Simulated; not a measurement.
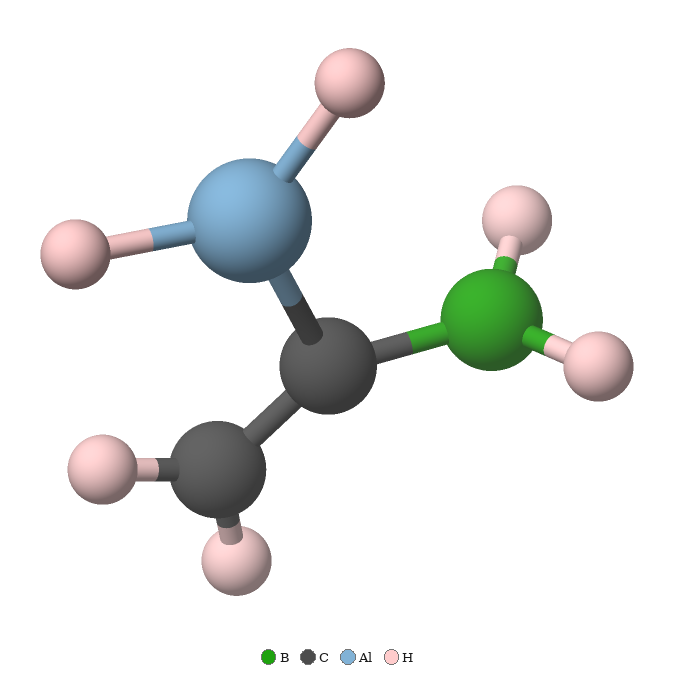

Rendered structure (ball-and-stick style). Every bond is drawn as one stick, whatever its order.

> Count the atoms of each element.

C2H6AlB, 10 atoms: 2 carbon, 6 hydrogen, 1 aluminium and 1 boron.

> How many bonds of each kind are drawn?

2 Al–H, 2 B–H, 2 C–H, 1 C–B, 1 C–C, 1 C–Al. Sticks follow a distance rule.

> How many atoms are distinct by symmetry?

9: 1 B, 1 C, 1 C, 1 Al, 2 H, 1 H, 1 H, 1 H, 1 H.

> Give the symmetry (Schoenflies symbol).

Cs.

The parts below concern this one geometry. Atoms keep their numbers from picture to picture. The computed structure is the end point of a PBE0-D4/def2-TZVP optimisation. No frequency run is at hand to confirm it as a minimum.

### Dipole moment

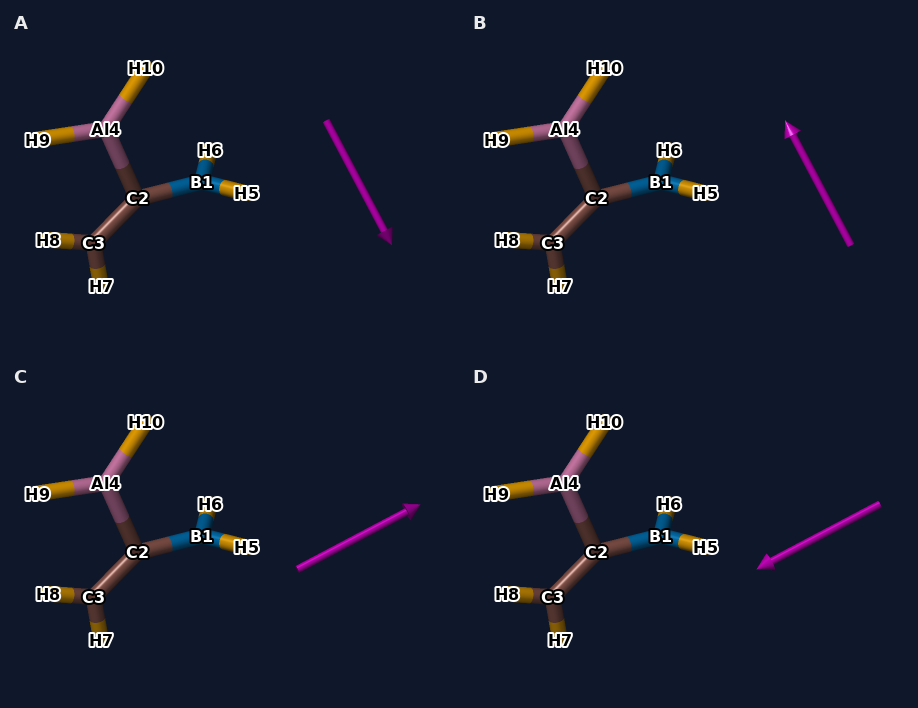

The same molecule four times, each with an arrow. No frequency run is at hand to confirm it as a minimum. Level of theory: RKS PBE0-D4/def2-TZVP.

> Which arrow points along the dipole moment, from the negative to the positive end?

D. The dipole moment is 0.83 D; it points from the side of H5, H6 to the side of H8 (the outermost atoms at the two ends).

### Charges

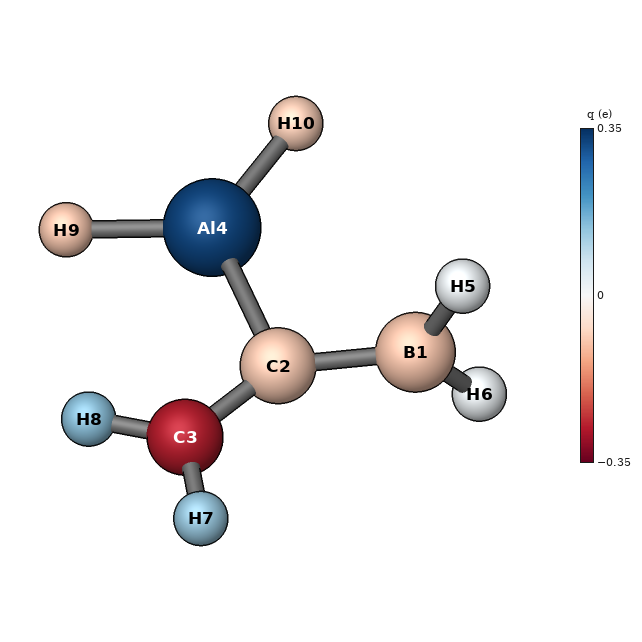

Atoms are coloured by their Mulliken charges. No frequency run is at hand to confirm it as a minimum. Properties computed with RKS PBE0-D4/def2-TZVP.

> Which atom carries the highest charge (most positive or least negative)?

Al4 (0.32 e).

> And the lowest?

C3 (−0.27 e).

Give the Mulliken charges atom by atom.

```
atom  value (e)
  B1      −0.10
  C2      −0.09
  C3      −0.27
 Al4       0.32
  H5       0.02
  H6       0.02
  H7       0.13
  H8       0.14
  H9      −0.09
 H10      −0.08
```

### Electronic properties

No frequency run is at hand to confirm it as a minimum. Method: RKS PBE0-D4/def2-TZVPP.

Computed properties:

- HOMO energy (Kohn–Sham orbital): −7.73 eV
- LUMO energy (Kohn–Sham orbital): −1.77 eV
- HOMO–LUMO gap: 5.96 eV
- dispersion correction: −15.3 kJ/mol

Mulliken values depend strongly on the basis set and can even reverse the polarity of a bond.

Wall-clock times with 10 atoms in the input: PBE0-D4/def2-TZVPP, 4 s; PBE0-D4/def2-TZVP, 73 s. They ran on 2 threads of Arm Neoverse V1. Launch command: `dft run in.yaml --threads 2 --pin off --events-out ev --progress --plain --max-ram 4352MiB`. This isn't a like-for-like benchmark. The hosts were shared, and the program was a development build.
